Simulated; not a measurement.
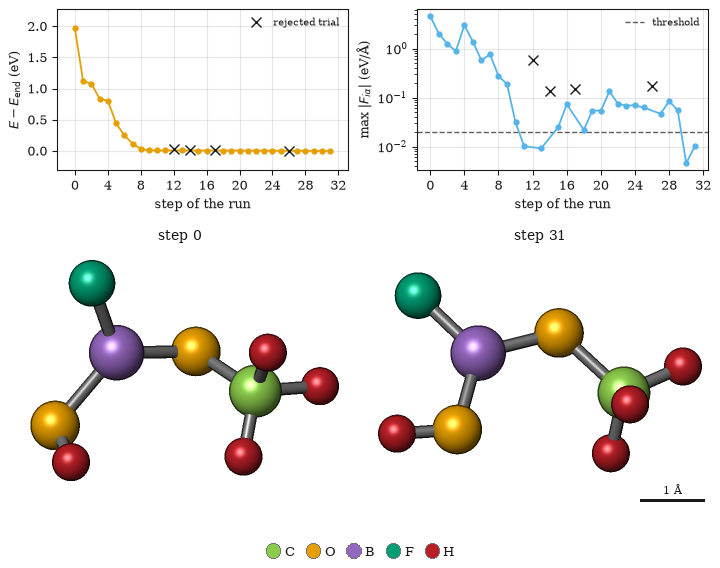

First and last geometry of a relaxation of CH$_{4}$BFO$_{2}$, with the history of the run. A ball-and-stick model, seen face on.

The run was meant to prepare an end point of a later path (hydrogen shift) calculation, from a guessed geometry; whether the relaxed structure still is that end point isn't judged here.

Theory: RKS r2SCANh-D4/6-31G*.

The input:
```yaml
crystal:
  periodic: [false, false, false]
  atoms:
    - { symbol: C, position_ang: [-0.5813, 0.3911, -0.9712] }
    - { symbol: O, position_ang: [-1.0292, -0.0248, 0.287] }
    - { symbol: B, position_ang: [0.1438, -0.1821, 1.1088] }
    - { symbol: O, position_ang: [0.937, -1.4612, 1.1722] }
    - { symbol: F, position_ang: [0.6456, 0.9082, 1.9186] }
    - { symbol: H, position_ang: [-1.5383, 0.5782, -1.6087] }
    - { symbol: H, position_ang: [0.0504, -0.3014, -1.4976] }
    - { symbol: H, position_ang: [-0.0925, 1.4486, -0.9318] }
    - { symbol: H, position_ang: [1.5531, -1.4029, 0.5056] }
basis:
  gaussian: { orbitals: "6-31G*" }
hamiltonian:
  xc: r2scanh
  dispersion: d4
relax:
  f_tol: 0.02
  max_steps: 50
output:
  orbitals: {}
```

Run as
```bash
dft run input.yaml --threads 2 --pin off --max-ram 3072MiB --backend cpu --events-out ev --progress --plain --runs-dir out
```

Q: What do the curves and the structures tell?

A: It converged. The atom that moves furthest after the best rigid fit is F5 (1.16 Å). Largest moves by element: F 1.16 Å, O 0.99 Å, H 0.82 Å, C 0.14 Å, B 0.11 Å. Near-neighbour distances that change, for instance: B3–O4 1.506 → 1.363 Å, B3–F5 1.448 → 1.338 Å, O2–B3 1.441 → 1.349 Å, C1–H6 1.165 → 1.091 Å. Among the angles between lasting bonds that change: C1–O2–B3 106.5° → 119.0°, H6–C1–H8 102.5° → 109.4°, B3–O4–H9 105.7° → 111.1°. Among other motions, groups turn about B3–O4 by about 90°, O2–B3 by about 90°. The energy falls by 1.966 eV in 27 accepted moves (31 points after the start). The largest force component goes from 4.6 to 0.01 eV/Å. The line search rejected the trial steps at points 12, 14, 17, 26 of the run, counted from 0. The forces were under the threshold at step 11 (counted from 0), but the run went on from there.

Cost: the r2SCANh-D4/6-31G* relaxation behind this (9 atoms in its input) took 2.4 min (wall time) on 2 threads of Arm Neoverse N1, with a peak memory of 0.18 GiB. The host was shared, and the program was a development build.
